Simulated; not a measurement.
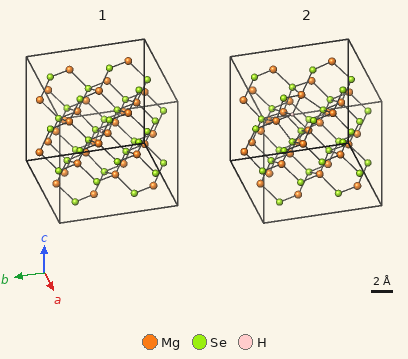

Two geometries of a defect cell of composition Mg32Se32H (cell charge −1), drawn at one scale. One is the start of a relaxation, the other its converged end. The picture is a ball-and-stick view of the cell of the calculation (origin shifted), seen from a free direction.

The calculation used an electronic-structure code, DFT, PBEsol, PAW, plane waves. Set-up: plane-wave cutoff 420 eV; k-point mesh 1 × 1 × 1; mesh shifted by (0.25, 0.25, 0.25); no spin polarisation; atoms relaxed in a fixed cell; force threshold 0.03 eV/Å; at most 80 steps.

**Which geometry has the lower energy?**

Structure 2 is the relaxed one. The atoms of the start lie slightly off their symmetric places, so part of the fall in energy undoes that. The largest move is that of the H atom, 2.42 Å along [−3 1 1]. Largest moves by element: H 2.42 Å, Mg 0.50 Å, Se 0.22 Å. The cell doesn't change. Near-neighbour distances that change, for instance: H–Mg 4.404 → 2.192 Å, H–Mg 4.393 → 2.202 Å, H–Se 1.548 → 3.108 Å, H–Mg 3.262 → 2.168 Å. Among the angles between lasting bonds that change: Mg–Se–Mg 113.8° → 88.6°, Mg–Se–Mg 111.5° → 88.0°, Mg–Se–Mg 110.0° → 87.8°. Over 22 geometry steps the energy falls by 4.259 eV per cell of the calculation. The largest force component goes from 1.7 to 0.021 eV/Å.

Limits of the set-up: the cell is charged, on a uniform background, and energies carry no finite-size correction.

Cost: the run behind this (65 atoms in its input, 2 SCF iterations) took 16 s of wall time on one NVIDIA GB200 GPU, with 8 threads of Arm Neoverse V2. Command: `dft run in.yaml --threads 8 --pin off --max-ram 118750MiB --runs-dir r --events-out ev --progress --plain --backend cuda --devices 0, --max-vram 170GiB`. The host was shared, so the time is rough. The program was a development build.
